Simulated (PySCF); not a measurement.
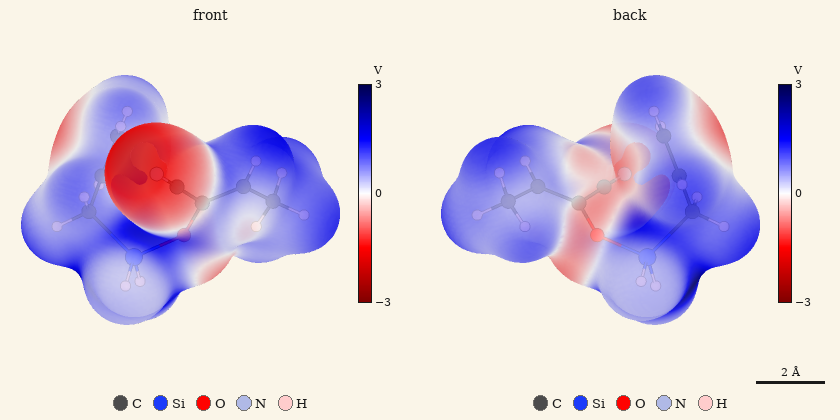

C$_{7}$H$_{11}$NOSi. The molecular electrostatic potential painted on the density surface at 0.004 e/bohr³, seen from the front and from behind; the colour scale runs from red (negative) to blue (positive).

Geometry: GFN2-xTB.

Computed with PBE0/pcSseg-1, SCF density, gas phase, non-relativistic (PySCF 2.14.0).

```xyz
21

C     2.0818   -0.6327    1.2128
C     2.3346    0.0607    0.1167
C     1.8975    1.4672   -0.1093
Si    0.3997    1.5256   -1.2950
O    -0.7052    0.3877   -0.9024
C    -1.3060    0.0517    0.2633
C    -1.1131    0.8894    1.3906
N    -0.9631    1.5712    2.3010
C    -2.0801   -1.0375    0.3790
C    -2.3614   -1.9770   -0.7381
H     2.3964   -1.6561    1.3275
H     1.5556   -0.1988    2.0484
H     2.8641   -0.4011   -0.7072
H     2.7177    2.0469   -0.5324
H     1.6265    1.9241    0.8442
H    -0.1974    2.8613   -1.2568
H     0.6921    1.0412   -2.6369
H    -2.5307   -1.2487    1.3376
H    -3.4332   -2.0123   -0.9345
H    -2.0427   -2.9842   -0.4704
H    -1.8420   -1.6617   -1.6387
```

Question: Describe the electrostatic potential map.

Answer: The most negative region (about −1.9 V, or −44 kcal/mol for a unit charge) lies over N8, the most positive (about +2.4 V, or +55 kcal/mol for a unit charge) over Si4. N8 is a likely acceptor of a hydrogen bond.

The PBE0/pcSseg-1 NMR shielding run behind this (21 atoms in its input) took 83 s of wall time on one thread of Arm Neoverse V1, with a peak memory of 1 GiB. The host was shared with other jobs.
